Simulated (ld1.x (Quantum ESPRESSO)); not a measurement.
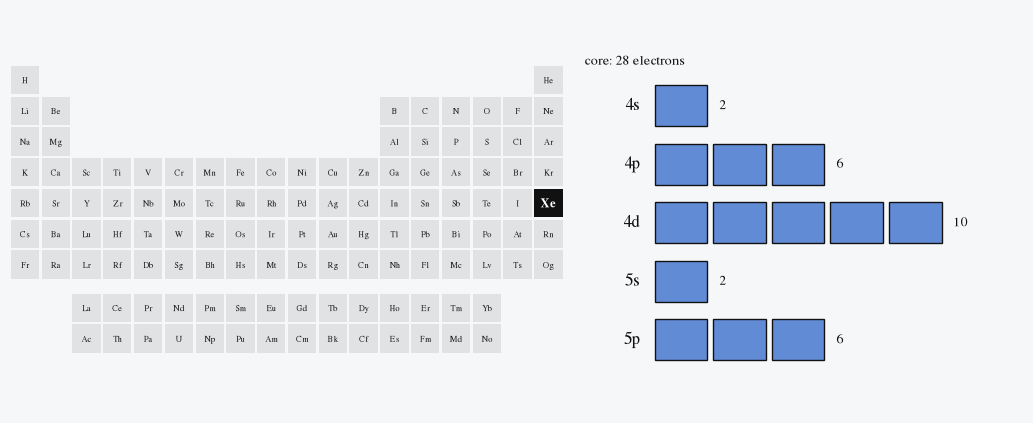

*Left, the place of xenon in the periodic table; right, the valence shells of the reference configuration: a box for each of the 2l + 1 orbitals, shaded by the share of the shell that is filled, with the electron count at the right.*

Run report: Xe, pseudopotential generation

System: xenon (Xe, Z = 54), core [Ar] 3d10, reference valence 4s2 4p6 4d10 5s2 5p6, valence charge 26.
Method: ultrasoft potential, PBE, scalar-relativistic, made with ld1.x (Quantum ESPRESSO) 7.5.

**The input**
```
 &input
   title='Xe', zed=54., rel=1, dft='PBE', iswitch=3,
   config='[Kr] 4d10 5s2 5p6',
   nld=3, rlderiv=1.50, eminld=-17.0, emaxld=5.0, deld=0.04
 /
 &inputp
   pseudotype=3, tm=.true., lloc=-1, rcloc=0.95,
   nlcc=.true., new_core_ps=.true., rcore=1.00,
   file_pseudopw='Xe.UPF', file_wfcaegen='ae.wfc', file_wfcncgen='nc.wfc', file_beta='beta', file_chi='chi', file_wfcusgen='us.wfc'
 /
6
4S  1  0   2.00   0.00  0.90  1.05  0.0
5S  2  0   2.00   0.00  0.90  1.05  0.0
4P  2  1   6.00   0.00  1.20  1.35  0.0
5P  3  1   6.00   0.00  1.20  1.35  0.0
4D  3  2  10.00   0.00  0.75  1.05  0.0
4D  3  2   0.00  -0.40  0.75  1.05  0.0
 &test
   configts(1)='4s2 4p6 4d10 5s2 5p6'
 /
```

Run as:
```bash
ld1.x < Xe.in > Xe.out
```

**The program's output**
```
     Program LD1 v.7.5
     --------------------------- All-electron run ----------------------------

     Xe
     scalar relativistic calculation

     atomic number is 54.00
     dft =PBE   lsd =0 sic =0 latt =0  beta=0.20 tr2=1.0E-14
     Exchange-correlation= PBE
                           (   1   4   3   4   0   0   0)
     mesh =1249 r(mesh) = 100.58629 a.u. xmin = -7.00 dx = 0.01250
     1 Ry =  13.60569312 eV, c = 137.03599908

     n l     nl                  e(Ry)          e(Ha)          e(eV)
     1 0     1S 1( 2.00)     -2526.4007     -1263.2004    -34373.4330
     2 0     2S 1( 2.00)      -393.1833      -196.5917     -5349.5317
     2 1     2P 1( 6.00)      -352.7871      -176.3936     -4799.9136
     3 0     3S 1( 2.00)       -80.4220       -40.2110     -1094.1965
     3 1     3P 1( 6.00)       -67.3771       -33.6886      -916.7128
     4 0     4S 1( 2.00)       -14.5129        -7.2564      -197.4576
     4 1     4P 1( 6.00)       -10.3830        -5.1915      -141.2679
     3 2     3D 1(10.00)       -48.0391       -24.0195      -653.6050
     4 2     4D 1(10.00)        -4.3646        -2.1823       -59.3839
     5 0     5S 1( 2.00)        -1.4510        -0.7255       -19.7418
     5 1     5P 1( 6.00)        -0.6052        -0.3026        -8.2343

     final scf error:  5.1E-15 reached in  25 iterations

     Etot =  -14894.609192 Ry,   -7447.304596 Ha, -202651.481857 eV

     Ekin =   15663.703198 Ry,    7831.851599 Ha,  213115.538880 eV
     Encl =  -36050.884928 Ry,  -18025.442464 Ha, -490497.277146 eV
     Eh   =    5865.745220 Ry,    2932.872610 Ha,   79807.529395 eV
     Exc  =    -373.172681 Ry,    -186.586341 Ha,   -5077.272986 eV

     normalization and overlap integrals

     s(1S/1S) =  1.000000  <r> =   0.0267  <r2> =    0.0010  r(max) =   0.0172
     s(2S/2S) =  1.000000  <r> =   0.1146  <r2> =    0.0155  r(max) =   0.0964
     s(2P/2P) =  1.000000  <r> =   0.1003  <r2> =    0.0123  r(max) =   0.0780
     s(3S/3S) =  1.000000  <r> =   0.3064  <r2> =    0.1073  r(max) =   0.2790
     s(3P/3P) =  1.000000  <r> =   0.3044  <r2> =    0.1074  r(max) =   0.2721
     s(4S/4S) =  1.000000  <r> =   0.7167  <r2> =    0.5800  r(max) =   0.6610
     s(4P/4P) =  1.000000  <r> =   0.7649  <r2> =    0.6661  r(max) =   0.6949
     s(3D/3D) =  1.000000  <r> =   0.2809  <r2> =    0.0933  r(max) =   0.2256
     s(4D/4D) =  1.000000  <r> =   0.8768  <r2> =    0.8980  r(max) =   0.7490
     s(5S/5S) =  1.000000  <r> =   1.8617  <r2> =    3.9258  r(max) =   1.6258
     s(5P/5P) =  1.000000  <r> =   2.3133  <r2> =    6.1813  r(max) =   1.9127

     ------------------------ End of All-electron run ------------------------

     --------------------- Generating US pseudopotential ---------------------

      Generating local potential from pseudized AE potential:
      Matching radius rcloc =   0.9500

      Local pseudo, rcloc= 0.962 Estimated cut-off energy=    26.84 Ry

      Computing core charge for nlcc:

       r > 1.01 : true rho core
      Core charge pseudized with two Bessel functions
      Integrated core pseudo-charge :   0.26

      Wfc   4S  rcut= 0.892  Using Troullier-Martins method
      Wfc-us  4S rcutus= 1.063  Estimated cut-off energy=    48.06 Ry

      Wfc   5S  rcut= 0.892  Using Troullier-Martins method
      Wfc-us  5S rcutus= 1.063  Estimated cut-off energy=    94.99 Ry

      Wfc   4P  rcut= 1.204  Using Troullier-Martins method
      Wfc-us  4P rcutus= 1.365  Estimated cut-off energy=    47.35 Ry

      Wfc   5P  rcut= 1.204  Using Troullier-Martins method
      Wfc-us  5P rcutus= 1.365  Estimated cut-off energy=    88.79 Ry

      Wfc   4D  rcut= 0.749  Using Troullier-Martins method
      Wfc-us  4D rcutus= 1.063  Estimated cut-off energy=   103.48 Ry

      Wfc   4D  rcut= 0.749  Using Troullier-Martins method
      Wfc-us  4D rcutus= 1.063  Estimated cut-off energy=   126.94 Ry

     ------------------- End of pseudopotential generation -------------------

     --------------------------- All-electron run ----------------------------

     Xe
     scalar relativistic calculation

     atomic number is 54.00
     dft =PBE   lsd =0 sic =0 latt =0  beta=0.20 tr2=1.0E-14
     Exchange-correlation= PBE
                           (   1   4   3   4   0   0   0)
     mesh =1249 r(mesh) = 100.58629 a.u. xmin = -7.00 dx = 0.01250
     1 Ry =  13.60569312 eV, c = 137.03599908

     n l     nl                  e(Ry)          e(Ha)          e(eV)
     1 0     1S 1( 2.00)     -2526.4007     -1263.2004    -34373.4330
     2 0     2S 1( 2.00)      -393.1833      -196.5917     -5349.5317
     2 1     2P 1( 6.00)      -352.7871      -176.3936     -4799.9136
     3 0     3S 1( 2.00)       -80.4220       -40.2110     -1094.1965
     3 1     3P 1( 6.00)       -67.3771       -33.6886      -916.7128
     4 0     4S 1( 2.00)       -14.5129        -7.2564      -197.4576
     4 1     4P 1( 6.00)       -10.3830        -5.1915      -141.2679
     3 2     3D 1(10.00)       -48.0391       -24.0195      -653.6050
     4 2     4D 1(10.00)        -4.3646        -2.1823       -59.3839
     5 0     5S 1( 2.00)        -1.4510        -0.7255       -19.7418
     5 1     5P 1( 6.00)        -0.6052        -0.3026        -8.2343

     final scf error:  5.1E-15 reached in  25 iterations

     Etot =  -14894.609192 Ry,   -7447.304596 Ha, -202651.481857 eV

     Ekin =   15663.703198 Ry,    7831.851599 Ha,  213115.538880 eV
     Encl =  -36050.884928 Ry,  -18025.442464 Ha, -490497.277146 eV
     Eh   =    5865.745220 Ry,    2932.872610 Ha,   79807.529395 eV
     Exc  =    -373.172681 Ry,    -186.586341 Ha,   -5077.272986 eV

     normalization and overlap integrals

     s(1S/1S) =  1.000000  <r> =   0.0267  <r2> =    0.0010  r(max) =   0.0172
     s(2S/2S) =  1.000000  <r> =   0.1146  <r2> =    0.0155  r(max) =   0.0964
     s(2P/2P) =  1.000000  <r> =   0.1003  <r2> =    0.0123  r(max) =   0.0780
     s(3S/3S) =  1.000000  <r> =   0.3064  <r2> =    0.1073  r(max) =   0.2790
     s(3P/3P) =  1.000000  <r> =   0.3044  <r2> =    0.1074  r(max) =   0.2721
     s(4S/4S) =  1.000000  <r> =   0.7167  <r2> =    0.5800  r(max) =   0.6610
     s(4P/4P) =  1.000000  <r> =   0.7649  <r2> =    0.6661  r(max) =   0.6949
     s(3D/3D) =  1.000000  <r> =   0.2809  <r2> =    0.0933  r(max) =   0.2256
     s(4D/4D) =  1.000000  <r> =   0.8768  <r2> =    0.8980  r(max) =   0.7490
     s(5S/5S) =  1.000000  <r> =   1.8617  <r2> =    3.9258  r(max) =   1.6258
     s(5P/5P) =  1.000000  <r> =   2.3133  <r2> =    6.1813  r(max) =   1.9127

     ------------------------ End of All-electron run ------------------------

     Computing logarithmic derivative in   1.49898

       Warning: n=2, l=0 expected 1 nodes, found 0
       Setting wfc to zero for this iteration
       (This warning will only be printed once per wavefunction)

       Zero norm: self consistency problem; state:  4 (l=  0, j=0.0)

       Warning: n=2, l=1 expected 0 nodes, found 1
       Setting wfc to zero for this iteration
       (This warning will only be printed once per wavefunction)

       Zero norm: self consistency problem; state:  4 (l=  0, j=0.0)

       Warning: n=3, l=1 expected 1 nodes, found 2
       Setting wfc to zero for this iteration
       (This warning will only be printed once per wavefunction)

       Zero norm: self consistency problem; state:  4 (l=  0, j=0.0)
       Zero norm: self consistency problem; state:  4 (l=  0, j=0.0)
       Zero norm: self consistency problem; state:  5 (l=  1, j=0.0)

 %%%%%%%%%%%%%%%%%%%%%%%%%%%%%%%%%%%%%%%%%%%%%%%%%%%%%%%%%%%%%%%%%%%%%%%%%%%%%%
     Error in routine chargeps (1):
     negative rho
 %%%%%%%%%%%%%%%%%%%%%%%%%%%%%%%%%%%%%%%%%%%%%%%%%%%%%%%%%%%%%%%%%%%%%%%%%%%%%%

     stopping ...
```

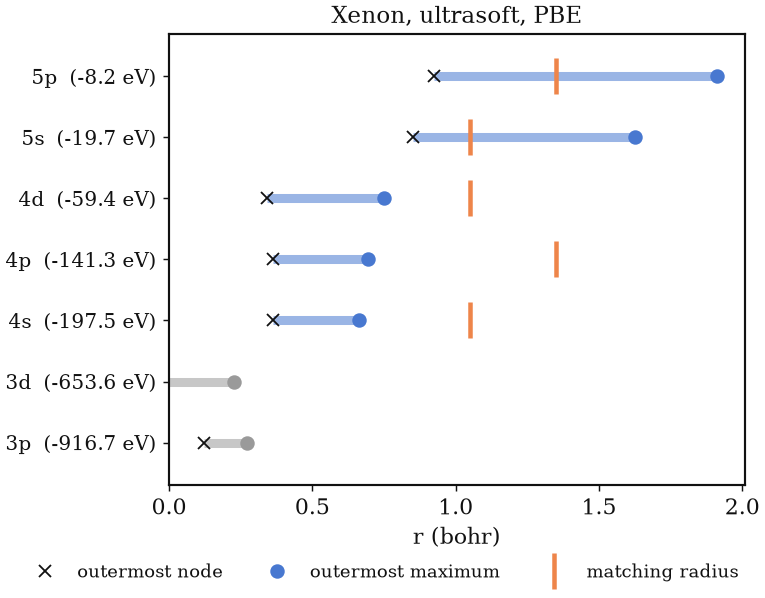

*Outer shells of the all-electron reference atom: each bar runs from the outermost node (or the nucleus) to the outermost maximum of u(r); the tick is the radius chosen for the pseudo-wave. Shells without a tick have no pseudo-wave of their own. Levels, nodes and maxima are from ld1.x, scalar-relativistic.*

- Radii against the shells: 4s: 1.05 bohr, outside the maximum; 4p: 1.35 bohr, outside the maximum; 4d: 1.05 bohr, outside the maximum; 5s: 1.05 bohr, between node and maximum; 5p: 1.35 bohr, between node and maximum.

**Outcome**

| quantity | value |
| --- | --- |
| outcome | ended with an error |
| hardware | 1 CPU thread, shared host |
| wall time | 0.97 s |

**What went wrong**

The generator stopped with the message “chargeps: negative rho”. In words: the spherical valence density built from the smooth waves and the augmentation charge turned negative at some radius.
